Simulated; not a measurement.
# Simulated STM of CS2 on Cu(100), top site

What would an STM show on CS2 on Cu(100), top site at several biases?

Calculated with an electronic-structure code; plane-wave DFT, PBE-D3(BJ), built-in PAW, in the first sound run; inputs show where later runs differ.

## 1. The starting structure

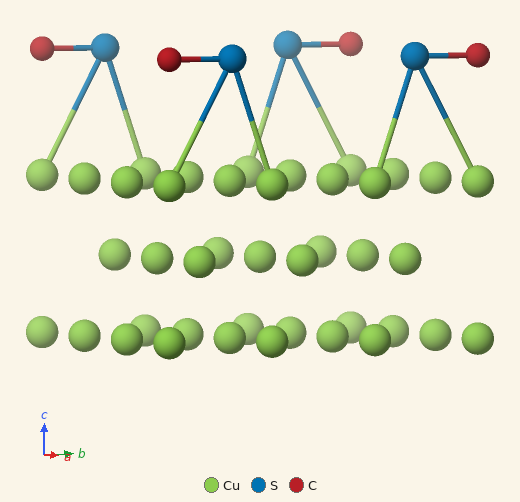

The starting structure, seen from the side, with the c axis up (copper green, sulfur blue, carbon red). Some periodic images of atoms are drawn too.

The cell holds 30 atoms: 27 Cu, 2 S and 1 C. Cell: a = 7.658 Å, b = 7.658 Å, c = 23.510 Å, α = 90.0°, β = 90.0°, γ = 90.0°. Vacuum lies along c.

## 2. Relaxation

The structure is relaxed first, because levels and dipoles at a surface follow the positions of the outer atoms.

Contents of input.yaml:

```yaml
crystal:
  lattice:
    - [7.6579664403, 0.0, 0.0]
    - [0.0, 7.6579664403, 0.0]
    - [0.0, 0.0, 23.51]
  atoms:
    - { symbol: Cu, position: [0.0, 0.0, 0.3615482773] }
    - { symbol: Cu, position: [0.0, 0.33333333, 0.3615482773] }
    - { symbol: Cu, position: [0.0, 0.66666667, 0.3615482773] }
    - { symbol: Cu, position: [0.33333333, 0.0, 0.3615482773] }
    - { symbol: Cu, position: [0.33333333, 0.33333333, 0.3615482773] }
    - { symbol: Cu, position: [0.33333333, 0.66666667, 0.3615482773] }
    - { symbol: Cu, position: [0.66666667, 0.0, 0.3615482773] }
    - { symbol: Cu, position: [0.66666667, 0.33333333, 0.3615482773] }
    - { symbol: Cu, position: [0.66666667, 0.66666667, 0.3615482773] }
    - { symbol: Cu, position: [0.16666667, 0.16666667, 0.4383241174] }
    - { symbol: Cu, position: [0.16666667, 0.5, 0.4383241174] }
    - { symbol: Cu, position: [0.16666667, 0.83333333, 0.4383241174] }
    - { symbol: Cu, position: [0.5, 0.16666667, 0.4383241174] }
    - { symbol: Cu, position: [0.5, 0.5, 0.4383241174] }
    - { symbol: Cu, position: [0.5, 0.83333333, 0.4383241174] }
    - { symbol: Cu, position: [0.83333333, 0.16666667, 0.4383241174] }
    - { symbol: Cu, position: [0.83333333, 0.5, 0.4383241174] }
    - { symbol: Cu, position: [0.83333333, 0.83333333, 0.4383241174] }
    - { symbol: Cu, position: [0.0, 0.0, 0.5150999575] }
    - { symbol: Cu, position: [0.0, 0.33333333, 0.5150999575] }
    - { symbol: Cu, position: [0.0, 0.66666667, 0.5150999575] }
    - { symbol: Cu, position: [0.33333333, 0.0, 0.5150999575] }
    - { symbol: Cu, position: [0.33333333, 0.33333333, 0.5150999575] }
    - { symbol: Cu, position: [0.33333333, 0.66666667, 0.5150999575] }
    - { symbol: Cu, position: [0.66666667, 0.0, 0.5150999575] }
    - { symbol: Cu, position: [0.66666667, 0.33333333, 0.5150999575] }
    - { symbol: Cu, position: [0.66666667, 0.66666667, 0.5150999575] }
    - { symbol: S, position: [0.0, 0.203855294, 0.6384517227] }
    - { symbol: C, position: [0.0, 0.0, 0.6384517227] }
    - { symbol: S, position: [1.0, 0.796144706, 0.6384517227] }
kpoints:
  mp_grid: { grid: [4, 4, 1] }
hamiltonian:
  xc: pbe
  dispersion: d3bj
scf:
  occupations: { method: fermi_dirac, width: 0.1 }
  convergence: { dr2_threshold: 1.0e-08 }
efield:
  axis: 3
  dipole_correction: true
  ramp_position: 0.97
  ramp_width: 0.06
relax:
  f_tol: 0.015
  max_steps: 90
  constraints: [{ sites: [0, 1, 2, 3, 4, 5, 6, 7, 8] }]
output:
  write_potential: true
  write_density: true
  volumetric_format: npy
```

On the command line:

```console
dft run input.yaml --threads 4 --pin off --max-ram 12288MiB --backend cpu --events-out ev --progress --plain --runs-dir out
```

Numbers of over 12 decimals in the logs are rounded to 6 here.

Log:

```text
Engine: dft, x86_64-unknown-linux-gnu
Pseudopotentials: kind: paw
Pseudopotential: Cu, paw, valence charge 19, recommended cutoff 420 eV (normal), Cu.paw
Pseudopotential: S, paw, valence charge 6, recommended cutoff 420 eV (normal), S.paw
Pseudopotential: C, paw, valence charge 4, recommended cutoff 420 eV (normal), C.paw
Functional definition: PBE
  parameter kappa = 0.804
  parameter beta = 0.066725
  exchange = pbe_x(kappa = kappa, mu = beta*pi^2/3)
  correlation = pbe_c(beta = beta)
Crystal: 30 atoms, lattice volume = 1378.731 Å³
Basis set: ecut = 420 eV, 26971 PW (Γ), exchange–correlation on 108×108×320 points (8 copies of the dense FFT grid, shifted against one another)
Bands: 318, of which v1, the nominal top of the filled ones, is band 265 counted from 1 (264 counted from 0)
Symmetry: 4 space group operations
Space group: Pmm2 (ITA 25), of the structure as read, at distance tolerance 1.1e-4 Å
k-points: 9 of 16
Non-local potential: Cu, projectors of the file, l = 0: 3, l = 1: 2, l = 2: 3, l = 3: 1
Non-local potential: S, projectors of the file, l = 0: 2, l = 1: 2, l = 2: 2
Non-local potential: C, projectors of the file, l = 0: 2, l = 1: 2, l = 2: 1
PAW form: soft (Blöchl's): semilocal exchange-correlation on the pseudo side does not see the compensation charge
PAW one-centre angular grid: Cu, 590 points (default); XC on 64 Gauss nodes
PAW one-centre angular grid: S, 110 points (default); XC on 64 Gauss nodes
PAW one-centre angular grid: C, 110 points (default); XC on 64 Gauss nodes
Initial density: superposition of atomic densities (neutral atoms: chi_scale 0, normalization atom), corrected by the library's trained network
Initial wavefunctions: pseudopotential atomic-orbital guess
Functional: x = pbe(κ = 0.804, μ = 0.219515), c = pbe(β = 0.066725)
SCF iter   1: F=—  HF=-180933.338811 eV  |F-HF|=—  |Δ(HF+E_count)|=         —  Δρ=3.03e-3  dr2=3.74e-1  ethr=1.77e-3  p=-0.023 e·Å  D=-2.96e-3 V/Å  ΔV_dip=0.07 eV  dr2_dipole=5.15e-2  V_vac-E_F(+/−)=4.57/4.50 eV  ⟨swp⟩=8.9  Hψ=13854  notcnv=0  defer=127
efield: sawtooth ramp at fractional position 0.9700 (set: `efield.ramp_position`, or a place that a band, a saddle search or an elastic batch's reference lends), width 0.0600; the density the first Hamiltonian is built on has a dipole p = -0.023 e·Å; the dipole correction subtracts the counter field D = -2.96e-3 V/Å, which shifts the + side's vacuum level by +0.07 eV against the − side's; the planar-averaged density in the ramp window peaks in size at 2.3e-5 e/Å³
preconditioner: auto → LDOS  [metal: Δε(μ)=0.073 eV  Ē_g=7.426 eV  σ=0.100 eV  W_gap=0.18  n_scr=288 (ndim 8)  ℏωp=17.7 eV  f_vac=0.667  D(μ)=11.07/eV (n_scr^D=48)  β→1.0]
SCF iter   2: F=—  HF=-180933.282925 eV  |F-HF|=—  |Δ(HF+E_count)|=   5.59e-2  Δρ=1.64e-3  dr2=5.09e-2  ethr=7.07e-5  p=0.105 e·Å  D=1.38e-2 V/Å  ΔV_dip=-0.32 eV  dr2_dipole=9.44e-4  V_vac-E_F(+/−)=4.28/4.61 eV  ⟨swp⟩=2.3  Hψ=4895  notcnv=0  defer=291
SCF iter   3: F=—  HF=-180933.288897 eV  |F-HF|=—  |Δ(HF+E_count)|=   5.97e-3  Δρ=1.97e-3  dr2=3.82e-2  ethr=9.62e-6  p=0.111 e·Å  D=1.46e-2 V/Å  ΔV_dip=-0.34 eV  dr2_dipole=1.17e-4  V_vac-E_F(+/−)=4.24/4.59 eV  ⟨swp⟩=2.8  Hψ=4323  notcnv=0  defer=291
SCF iter   4: F=—  HF=-180933.281995 eV  |F-HF|=—  |Δ(HF+E_count)|=   6.90e-3  Δρ=5.82e-4  dr2=6.13e-3  ethr=7.23e-6  p=0.111 e·Å  D=1.46e-2 V/Å  ΔV_dip=-0.34 eV  dr2_dipole=1.47e-5  V_vac-E_F(+/−)=4.24/4.58 eV  ⟨swp⟩=2.0  Hψ=3915  notcnv=0  defer=291
SCF iter   5: F=—  HF=-180933.281101 eV  |F-HF|=—  |Δ(HF+E_count)|=   8.94e-4  Δρ=1.83e-4  dr2=6.63e-4  ethr=1.16e-6  p=0.114 e·Å  D=1.50e-2 V/Å  ΔV_dip=-0.35 eV  dr2_dipole=2.56e-8  V_vac-E_F(+/−)=4.24/4.60 eV  ⟨swp⟩=2.0  Hψ=3973  notcnv=0  defer=291
SCF iter   6: F=—  HF=-180933.281149 eV  |F-HF|=—  |Δ(HF+E_count)|=   4.79e-5  Δρ=1.60e-4  dr2=2.73e-4  ethr=1.25e-7  p=0.115 e·Å  D=1.52e-2 V/Å  ΔV_dip=-0.36 eV  dr2_dipole=3.20e-6  V_vac-E_F(+/−)=4.24/4.60 eV  ⟨swp⟩=2.0  Hψ=4004  notcnv=0  defer=291
SCF iter   7: F=—  HF=-180933.281172 eV  |F-HF|=—  |Δ(HF+E_count)|=   2.32e-5  Δρ=3.34e-5  dr2=1.60e-5  ethr=5.17e-8  p=0.116 e·Å  D=1.52e-2 V/Å  ΔV_dip=-0.36 eV  dr2_dipole=3.73e-7  V_vac-E_F(+/−)=4.25/4.60 eV  ⟨swp⟩=2.0  Hψ=3801  notcnv=0  defer=291
SCF iter   8: F=—  HF=-180933.281879 eV  |F-HF|=—  |Δ(HF+E_count)|=   7.07e-4  Δρ=1.88e-5  dr2=4.40e-6  ethr=3.02e-9  p=0.116 e·Å  D=1.52e-2 V/Å  ΔV_dip=-0.36 eV  dr2_dipole=1.55e-9  V_vac-E_F(+/−)=4.25/4.60 eV  ⟨swp⟩=2.8  Hψ=4468  notcnv=0  defer=288
SCF iter   9: F=—  HF=-180933.281882 eV  |F-HF|=—  |Δ(HF+E_count)|=   3.18e-6  Δρ=1.13e-5  dr2=1.14e-6  ethr=8.32e-10  p=0.116 e·Å  D=1.52e-2 V/Å  ΔV_dip=-0.36 eV  dr2_dipole=1.92e-10  V_vac-E_F(+/−)=4.25/4.61 eV  ⟨swp⟩=2.0  Hψ=4221  notcnv=0  defer=288
SCF iter  10: F=—  HF=-180933.281885 eV  |F-HF|=—  |Δ(HF+E_count)|=   2.21e-6  Δρ=4.52e-6  dr2=2.29e-7  ethr=2.15e-10  p=0.116 e·Å  D=1.52e-2 V/Å  ΔV_dip=-0.36 eV  dr2_dipole=3.51e-9  V_vac-E_F(+/−)=4.25/4.61 eV  ⟨swp⟩=2.0  Hψ=4860  notcnv=0  defer=288
SCF iter  11: F=—  HF=-180933.281885 eV  |F-HF|=—  |Δ(HF+E_count)|=   8.19e-7  Δρ=2.56e-6  dr2=7.69e-8  ethr=4.33e-11  p=0.116 e·Å  D=1.52e-2 V/Å  ΔV_dip=-0.36 eV  dr2_dipole=4.23e-10  V_vac-E_F(+/−)=4.25/4.61 eV  ⟨swp⟩=2.4  Hψ=4021  notcnv=0  defer=288
SCF iter  12: F=—  HF=-180933.281886 eV  |F-HF|=—  |Δ(HF+E_count)|=   1.57e-7  Δρ=1.35e-6  dr2=2.39e-8  ethr=1.45e-11  p=0.116 e·Å  D=1.52e-2 V/Å  ΔV_dip=-0.36 eV  dr2_dipole=1.28e-12  V_vac-E_F(+/−)=4.25/4.61 eV  ⟨swp⟩=2.0  Hψ=3976  notcnv=0  defer=288
SCF iter  13: F=-180933.281886 eV  HF=-180933.281886 eV  |F-HF|=4.28e-8  |Δ(HF+E_count)|=   5.36e-8  Δρ=5.03e-7  dr2=4.33e-9  ethr=1.89e-12  p=0.116 e·Å  D=1.52e-2 V/Å  ΔV_dip=-0.36 eV  dr2_dipole=9.31e-12  V_vac-E_F(+/−)=4.25/4.61 eV  ⟨swp⟩=8.6  Hψ=17284  notcnv=0
SCF 1 converged in 13 iterations: F = -180933.281886 eV  dr2 = 4.33e-9
  greatest PAW one-centre occupation: 1.000 electrons in one spin orbital (limit 2), on the Cu atom at site 18 (counted from 0), in its partial waves of l = 0
relax step   1: F+E_penalty+E_count = -180933.28188563 eV  Δ(F+E_penalty+E_count) = +0.000e0 eV  max|allowed force component| = 3.612e-1 eV/Å  Δτ_max = 0.0000 Å  (13 SCF iters, accepted)
Initial density: handed on by an earlier stage of this run
Initial wavefunctions: those handed on with the density
iter 1 solved again at ethr=4.82e-5 eV; its pass at ethr=3.10e-3 eV (dr2=2.55e-1 eV) is discarded
[...]
SCF iter   8: F=—  HF=-180934.000366 eV  |F-HF|=—  |Δ(HF+E_count)|=   8.55e-7  Δρ=4.06e-6  dr2=1.79e-7  ethr=8.01e-11  p=-0.080 e·Å  D=-1.05e-2 V/Å  ΔV_dip=0.25 eV  dr2_dipole=1.92e-14  V_vac-E_F(+/−)=4.82/4.57 eV  ⟨swp⟩=2.0  Hψ=4306  notcnv=0  defer=296
SCF iter   9: F=—  HF=-180934.000366 eV  |F-HF|=—  |Δ(HF+E_count)|=   1.73e-7  Δρ=1.88e-6  dr2=4.54e-8  ethr=3.38e-11  p=-0.080 e·Å  D=-1.05e-2 V/Å  ΔV_dip=0.25 eV  dr2_dipole=2.20e-10  V_vac-E_F(+/−)=4.82/4.57 eV  ⟨swp⟩=2.0  Hψ=4042  notcnv=0  defer=296
SCF iter  10: F=—  HF=-180934.000366 eV  |F-HF|=—  |Δ(HF+E_count)|=   1.77e-7  Δρ=1.23e-6  dr2=1.57e-8  ethr=8.59e-12  p=-0.080 e·Å  D=-1.05e-2 V/Å  ΔV_dip=0.25 eV  dr2_dipole=6.00e-11  V_vac-E_F(+/−)=4.82/4.57 eV  ⟨swp⟩=2.3  Hψ=4034  notcnv=0  defer=296
SCF iter  11: F=-180934.000366 eV  HF=-180934.000366 eV  |F-HF|=8.11e-8  |Δ(HF+E_count)|=   7.76e-8  Δρ=5.03e-7  dr2=3.35e-9  ethr=1.89e-12  p=-0.080 e·Å  D=-1.05e-2 V/Å  ΔV_dip=0.25 eV  dr2_dipole=1.26e-10  V_vac-E_F(+/−)=4.82/4.57 eV  ⟨swp⟩=8.1  Hψ=17038  notcnv=0
SCF 12 converged in 11 iterations: F = -180934.000366 eV  dr2 = 3.35e-9
relax step  12: F+E_penalty+E_count = -180934.00036622 eV  Δ(F+E_penalty+E_count) = -4.858e-4 eV  max|allowed force component| = 7.249e-3 eV/Å  Δτ_max = 0.0081 Å  (11 SCF iters, accepted)
NSCF: frozen V_eff on 9 k-points
the band table was solved once a step of the walk had ended and its energy, with any forces and stress, was formed, with the checks that follow a solve (12768 applications of the Hamiltonian). They found nothing against the state; the energy, forces and stress were not computed again (output.eigenvalues in the input reference)
WARN: The output density's exchange-correlation potential varies sharply where the density is thin. Do not read a vacuum level from v_tot or v_xc, or from such a field of the output density. On a cell that repeats whose density bears no net charge and no dipole along the vacuum's axis use v_es (v_loc + v_h of the components); under efield.dipole_correction with no amplitude use v_es + v_field, which holds any externa [...]
SCF converged after 11 iterations
Free energy (F): -180934.000366 eV
Harris-Foulkes:  -180934.000366 eV  (|F-HF|=8.11e-8)
Internal energy: -180933.599382 eV  (E = F + TS)
E sigma→0 (E₀):  -180933.799874 eV
Entropy (-TS):   -0.400985 eV (-13.366 meV/atom)
Fermi energy:    0.713991 eV
Dipole field:    D = -0.010451 V/Å  (p = -0.079632 e·Å, saw-weighted, corrected)
Work function:   Φ+ = 4.8175 eV   Φ− = 4.5718 eV
Levels:          The Fermi level and band energies are counted from a zero that moves with the ramp; work functions are not
--- Per-component energies (eV) ---
  E_band       = -17942.006458
  E_kinetic    = 8389.967857
  E_local      = -1108702.896416  (includes V_loc(G=0)·N_el)
  E_nonlocal   = 10664.116076
  E_hartree    = 543672.008180
  E_xc         = -2636.104863
  E_vxc        = -3321.262832  (∫ρ·V_xc dr)
  E_paw        = -46247.044349  (= ΣΔE_a)
  E_vpaw       = -12308.336195  (= ΣTr[D̂ρ^β])
  E_aug_tail   = 0.007931  (compensation charges beyond the density's cutoff)
  E_efield     = 0.000416  (sawtooth field / dipole correction)
  E_vefield    = -7.609044  (∫n·V_field dr)
  E_ewald      = 413936.882736
  E_disp       = -10.536948  (pairwise vdW)
  E_smearing   = -0.400985  (= −TS)
  E_closure    = 0.000000  (closes the sum)
  Σ components = -180934.000366   (vs F -180934.000366, Δ=0.00e0)
--- Forces (eV/Å), atoms counted from 1 ---
  atom   1  Cu     0.00000000     0.00000000     0.03743303
  atom   2  Cu     0.00000000     0.08827681    -0.01220325
  atom   3  Cu     0.00000000    -0.08827681    -0.01220325
  atom   4  Cu     0.01294348     0.00000000    -0.01958309
  atom   5  Cu    -0.03460515     0.09028959     0.00712987
  atom   6  Cu    -0.03460515    -0.09028959     0.00712987
  atom   7  Cu    -0.01294348     0.00000000    -0.01958309
  atom   8  Cu     0.03460515     0.09028959     0.00712987
  atom   9  Cu     0.03460515    -0.09028959     0.00712987
  atom  10  Cu    -0.00106865     0.00057827     0.00143401
  atom  11  Cu     0.00071294     0.00000000     0.00050557
  atom  12  Cu    -0.00106865    -0.00057827     0.00143401
  atom  13  Cu     0.00000000    -0.00044264    -0.00101000
  atom  14  Cu     0.00000000     0.00000000    -0.00023904
  atom  15  Cu     0.00000000     0.00044264    -0.00101000
  atom  16  Cu     0.00106865     0.00057827     0.00143401
  atom  17  Cu    -0.00071294     0.00000000     0.00050557
  atom  18  Cu     0.00106865    -0.00057827     0.00143401
  atom  19  Cu     0.00000000     0.00000000     0.00387612
  atom  20  Cu     0.00000000    -0.00126074    -0.00137605
  atom  21  Cu     0.00000000     0.00126074    -0.00137605
  atom  22  Cu    -0.00029932     0.00000000     0.00203750
  atom  23  Cu     0.00028388     0.00011080    -0.00068134
  atom  24  Cu     0.00028388    -0.00011080    -0.00068134
  atom  25  Cu     0.00029932     0.00000000     0.00203750
  atom  26  Cu    -0.00028388     0.00011080    -0.00068134
  atom  27  Cu    -0.00028388    -0.00011080    -0.00068134
  atom  28  S      0.00000000     0.00095573    -0.00105956
  atom  29  C      0.00000000     0.00000000    -0.00724905
  atom  30  S      0.00000000    -0.00095573    -0.00105956
  max |Σ_I F_I| component: 2.66e-5 eV/Å
--- Band table (eV; the first three rows and the last of 9) ---
  k-point 0: bands = [... 261 lower, -0.3307, -0.3258, -0.1558, 0.1256, 0.3910, 0.6137, 1.4528, 1.9018, ... 49 higher]
  k-point 1: bands = [... 261 lower, -0.2761, -0.0813, 0.5452, 0.6015, 0.6847, 0.9565, 0.9775, 1.1044, ... 49 higher]
  k-point 2: bands = [... 261 lower, 0.2789, 0.2830, 0.4592, 0.5834, 0.6387, 0.7026, 1.2293, 1.3898, ... 49 higher]
  k-point 8: bands = [... 261 lower, 1.0359, 1.0573, 1.1072, 1.1174, 1.1315, 1.1489, 1.1842, 1.3849, ... 49 higher]
--- Relaxed structure (12 steps of the walk, 12 accepted, 0 SCFs on fresh bases) ---
  F+E_penalty+E_count = -180934.00036622 eV   max|allowed force component| = 7.249e-3 eV/Å
  atoms:
    - { symbol: Cu, position: [0.0, 0.0, 0.3615482773] }
    - { symbol: Cu, position: [0.0, 0.333333, 0.3615482773] }
    - { symbol: Cu, position: [0.0, 0.66666667, 0.3615482773] }
    - { symbol: Cu, position: [0.333333, 0.0, 0.3615482773] }
    - { symbol: Cu, position: [0.333333, 0.333333, 0.3615482773] }
    - { symbol: Cu, position: [0.333333, 0.66666667, 0.3615482773] }
    - { symbol: Cu, position: [0.66666667, 0.0, 0.3615482773] }
    - { symbol: Cu, position: [0.66666667, 0.333333, 0.3615482773] }
    - { symbol: Cu, position: [0.66666667, 0.66666667, 0.3615482773] }
    - { symbol: Cu, position: [0.166896, 0.170168, 0.435226] }
    - { symbol: Cu, position: [0.161924, 0.5, 0.438578] }
    - { symbol: Cu, position: [0.166896, 0.829832, 0.435226] }
    - { symbol: Cu, position: [0.5, 0.168065, 0.435811] }
    - { symbol: Cu, position: [0.5, 0.5, 0.435887] }
    - { symbol: Cu, position: [0.5, 0.831935, 0.435811] }
    - { symbol: Cu, position: [0.833104, 0.170168, 0.435226] }
    - { symbol: Cu, position: [0.838076, 0.5, 0.438578] }
    - { symbol: Cu, position: [0.833104, 0.829832, 0.435226] }
    - { symbol: Cu, position: [0.0, 0.0, 0.505174] }
    - { symbol: Cu, position: [0, 0.333138, 0.518551] }
    - { symbol: Cu, position: [0, 0.666862, 0.518551] }
    - { symbol: Cu, position: [0.335632, 0.0, 0.508840] }
    - { symbol: Cu, position: [0.335583, 0.334374, 0.510794] }
    - { symbol: Cu, position: [0.335583, 0.665626, 0.510794] }
    - { symbol: Cu, position: [0.664368, 0.0, 0.508840] }
    - { symbol: Cu, position: [0.664417, 0.334374, 0.510794] }
    - { symbol: Cu, position: [0.664417, 0.665626, 0.510794] }
    - { symbol: S, position: [0, 0.204423, 0.609618] }
    - { symbol: C, position: [0.0, 0.0, 0.585937] }
    - { symbol: S, position: [1.0, 0.795577, 0.609618] }
```

Run time: 23 min. Hardware: 4 threads of Intel Xeon Platinum 8488C (Sapphire Rapids), shared host; peak memory 8.4 GiB.

This run has no spin polarisation although its electron count is odd.

Step by step:

```
step  energy less that of the first step (eV)  largest force component (eV/Å)
   1                                   0.0000                          0.3612
   2                                  -0.1277                          0.3487
   3                                  -0.2606                          0.3102
   4                                  -0.3733                          0.2209
   5                                  -0.3968                          0.2948
   6                                  -0.4431                          0.3264
   7                                  -0.5282                          0.5198
   8                                  -0.5295                          1.7625
   9                                  -0.6166                          0.4382
  10                                  -0.7151                          0.1611
  11                                  -0.7180                          0.0468
  12                                  -0.7185                          0.0072
```

Forces are held to the 4 operations that the run works with; a distortion that breaks them can't arise in this run.

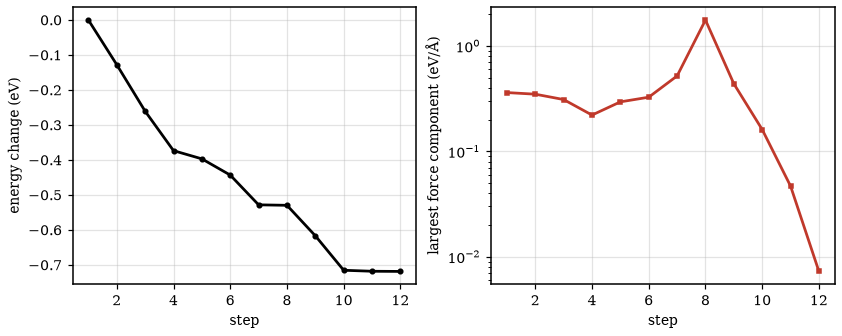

Energy and largest force along the relaxation.

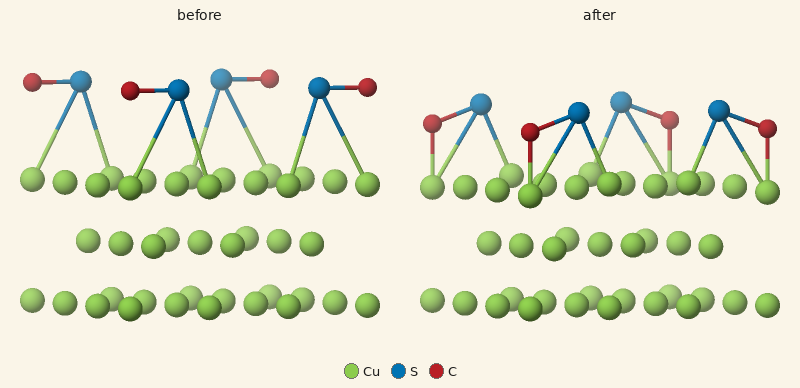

Before and after, at one scale.

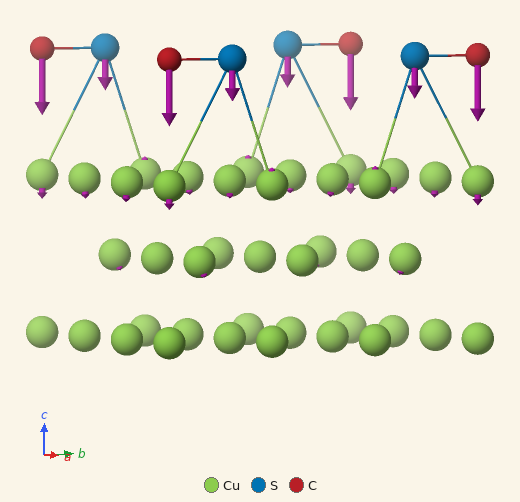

Displacements in the relaxation, scaled; the longest in the cell stands for 1.23 Å. Some periodic images of atoms are drawn too.

The atoms that moved most (Å):

```
atom      dx      dy      dz  length
 C29   0.000   0.000  -1.235   1.235
 S30   0.000  -0.004  -0.678   0.678
 S28   0.000   0.004  -0.678   0.678
Cu19   0.000   0.000  -0.233   0.233
Cu22   0.018   0.000  -0.147   0.148
Cu25  -0.018   0.000  -0.147   0.148
Cu23   0.017   0.008  -0.101   0.103
Cu24   0.017  -0.008  -0.101   0.103
```

Final coordinates:

```cif
data_structure
_symmetry_space_group_name_H-M 'P 1'
_symmetry_Int_Tables_number 1
_cell_length_a 7.6580
_cell_length_b 7.6580
_cell_length_c 23.5100
_cell_angle_alpha 90.000
_cell_angle_beta 90.000
_cell_angle_gamma 90.000
_cell_volume 1378.73
loop_
_atom_site_label
_atom_site_type_symbol
_atom_site_fract_x
_atom_site_fract_y
_atom_site_fract_z
_atom_site_occupancy
Cu1 Cu 0.00000 0.00000 0.36155 1
Cu2 Cu 0.00000 0.33333 0.36155 1
Cu3 Cu 0.00000 0.66667 0.36155 1
Cu4 Cu 0.33333 0.00000 0.36155 1
Cu5 Cu 0.33333 0.33333 0.36155 1
Cu6 Cu 0.33333 0.66667 0.36155 1
Cu7 Cu 0.66667 0.00000 0.36155 1
Cu8 Cu 0.66667 0.33333 0.36155 1
Cu9 Cu 0.66667 0.66667 0.36155 1
Cu10 Cu 0.16690 0.17017 0.43523 1
Cu11 Cu 0.16192 0.50000 0.43858 1
Cu12 Cu 0.16690 0.82983 0.43523 1
Cu13 Cu 0.50000 0.16807 0.43581 1
Cu14 Cu 0.50000 0.50000 0.43589 1
Cu15 Cu 0.50000 0.83193 0.43581 1
Cu16 Cu 0.83310 0.17017 0.43523 1
Cu17 Cu 0.83808 0.50000 0.43858 1
Cu18 Cu 0.83310 0.82983 0.43523 1
Cu19 Cu 0.00000 0.00000 0.50517 1
Cu20 Cu 0.00000 0.33314 0.51855 1
Cu21 Cu 0.00000 0.66686 0.51855 1
Cu22 Cu 0.33563 0.00000 0.50884 1
Cu23 Cu 0.33558 0.33437 0.51079 1
Cu24 Cu 0.33558 0.66563 0.51079 1
Cu25 Cu 0.66437 0.00000 0.50884 1
Cu26 Cu 0.66442 0.33437 0.51079 1
Cu27 Cu 0.66442 0.66563 0.51079 1
S28 S 0.00000 0.20442 0.60962 1
C29 C 0.00000 0.00000 0.58594 1
S30 S 0.00000 0.79558 0.60962 1
```

This step gave:

* energy at zero smearing: -180933.7999 eV
* work function, upper face: 4.817 eV
* work function, lower face: 4.572 eV
* dipole along the normal: -0.07963 e·Å
* step between the vacuum levels: 0.2457 eV

The relaxation took 12 steps and lowered the energy by 0.72 eV; the largest force on the free atoms ends at 0.0072 eV/Å.

The work function of the upper face is 4.82 eV.

(Continued in part 2 of 3.)

[Logs are printed without paths, hosts, clocks, repeated set-up lines and the standing remarks that a program may print on its own settings, such as how far it seeks lower states.]

[Hosts, paths, dates, database ids (printed as entryN), source tags and the programs' standing remarks are cut or masked in the printed files.]
